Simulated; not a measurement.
# Run report: ScCuSe₂, single-point calculation

The run: single-point calculation of ScCuSe₂ (R-3m, 4 atoms in the cell). Method and program: DFT, PBEsol, plane waves, PAW.

The structure was built on a prototype by a generator; it need not be a known phase. The geometry comes from this level: r2SCAN.

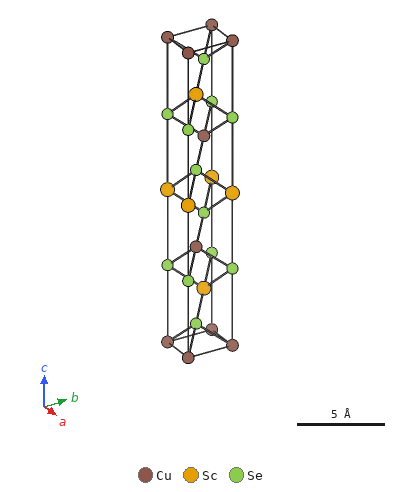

**Figure 1.** The structure (ball-and-stick view of the cell 3 times as large as that of the calculation, set on its symmetry axes, seen slightly off an axis). Near neighbours in the crystal (not all of them lie inside the picture): Cu has 6 Se at 2.67 Å; Sc has 6 Se at 2.72 Å; Se has 3 Cu at 2.67 Å and 3 Sc at 2.72 Å.

### The input
```yaml
crystal:
  lattice:
    - [1.9254616977, 1.1116658294, 6.0939644862]
    - [-1.9254616977, 1.1116658294, 6.0939644862]
    - [0.0, -2.2233316589, 6.0939644862]
  atoms:
    - { symbol: Cu, position: [1.0, 0.0, 0.0] }
    - { symbol: Sc, position: [0.5, 0.5, 0.5] }
    - { symbol: Se, position: [0.2521463101, 0.2521463101, 0.2521463101] }
    - { symbol: Se, position: [0.7478536899, 0.7478536899, 0.7478536899] }
kpoints:
  mp_grid: { grid: [6, 6, 6] }
hamiltonian:
  xc: pbesol
scf:
  occupations: { method: fixed }
  n_extra_bands: 5
  mixing: { beta: 1.9 }
  max_iter: 51
output:
  forces: true
  stress: true
  eigenvalues: true
```

Hardware: 4 threads of Arm Neoverse V1, 24 GiB of memory available, shared host.

Run as:
```bash
dft run input.yaml --threads 4 --pin off --max-ram 3686MiB --backend cpu --events-out ev --progress --plain --runs-dir out
```

### Log
```
Error: invalid value for `scf.mixing.beta`: must be finite and in (0, 1]; got 1.9
```

### What the run reported

```csv
quantity,value
outcome,refused by the program
space group (tolerance 0.01 Å),R-3m (166)
```

### Diagnosis

Some settings of this run were drawn to be unusual or wrong. The program refused the input: “invalid value for `scf.mixing.beta`: must be finite and in (0, 1]; got 1.9”

Run time: the run behind this (4 atoms in its input) lasted 0.01 s of wall time on 4 threads of Arm Neoverse V1. The machine was shared with other jobs. The program was a development build.
